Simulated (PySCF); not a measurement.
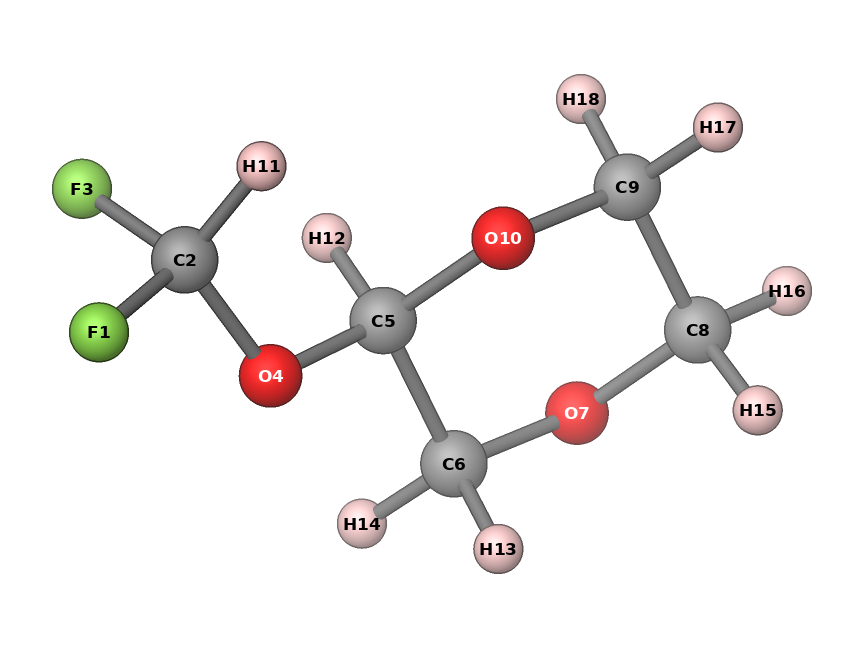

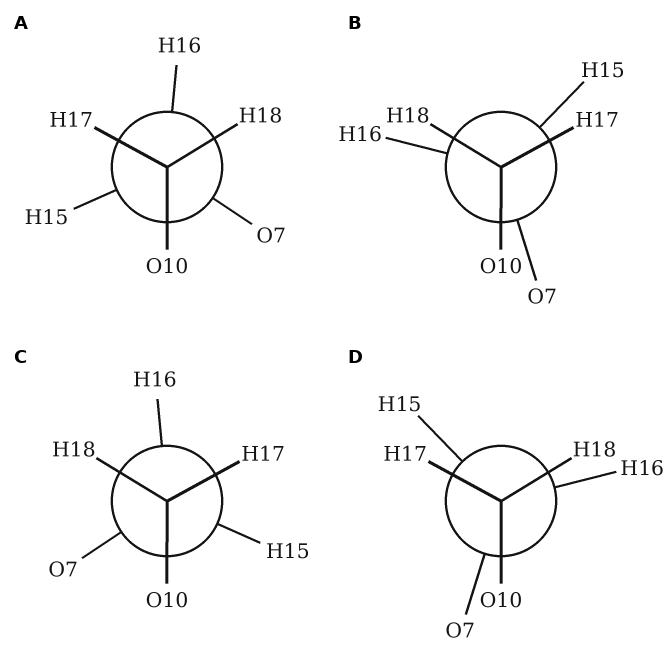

Atoms fade into the background with distance from the viewer. Bonds that would overlap in a projection are set slightly apart. The computed structure is the end point of a PBE0-D3(BJ)/def2-SVP optimisation. No frequency run is at hand to confirm it as a minimum.

Which Newman projection shows the view along C9–C8, with C9 in front?

Answer. C. The torsion angle O10–C9–C8–O7 is 56°, synclinal (gauche).

The PBE0-D3(BJ)/def2-SVP geometry optimisation behind this (18 atoms in its input) took 6.1 min (wall time) on one thread (processor not recorded).
